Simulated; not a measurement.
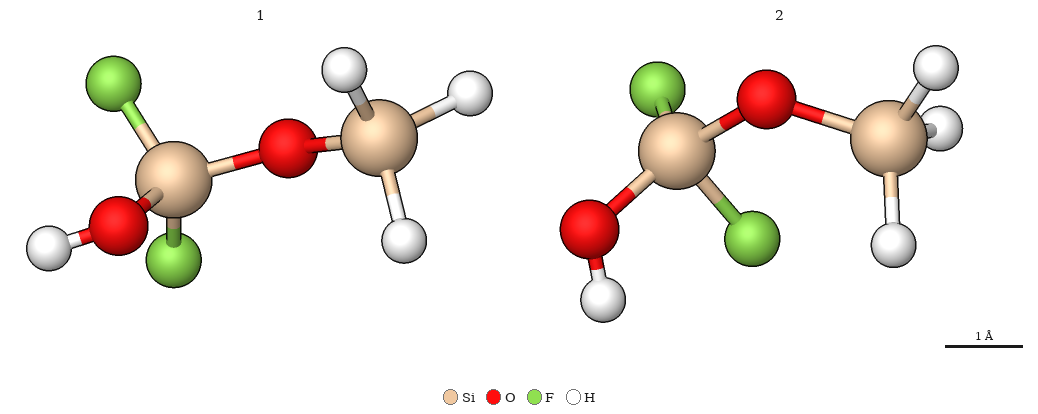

Two geometries of Si$_{2}$H$_{4}$O$_{2}$F$_{2}$, drawn at one scale. One is the start of a relaxation, the other its converged end. A ball-and-stick model, seen from a free direction.

Method: RKS PBE0-D4/def2-TZVP. Set-up: force threshold 0.005 eV/Å; at most 200 steps.

Question: Which one is relaxed?

Answer: Structure 1 is the relaxed one. Over 50 accepted moves (61 points after the start) the energy falls by 105.0 kJ/mol. Largest force component: 4 eV/Å at the start, 0.0046 eV/Å at the end. The line search rejected the trial steps at points 7, 10, 14, 17, 31, 34, 40, 42 and more of the run, counted from 0. The forces were under the threshold at step 38 (counted from 0), but the run went on from there. The atom that moves furthest after the best rigid fit is an O atom (1.29 Å). Largest moves by element: O 1.29 Å, F 1.24 Å, H 1.05 Å, Si 0.57 Å. Among the contacts that change: O–Si 1.671 → 1.593 Å, F–Si 1.636 → 1.578 Å, O–Si 1.680 → 1.644 Å, O–Si 1.644 → 1.615 Å. Bond angles that change, for instance: Si–O–Si 125.1° → 148.8°, O–Si–F 94.9° → 110.0°, F–Si–O 96.8° → 111.1°. Among other motions, groups turn about O–Si by about 125°. The run took about 40 s of wall time on a shared GPU.

Hardware used: one NVIDIA H100 GPU, with 4 threads of AMD EPYC 7R13. The host and GPU were shared with other jobs. The program was a development build.
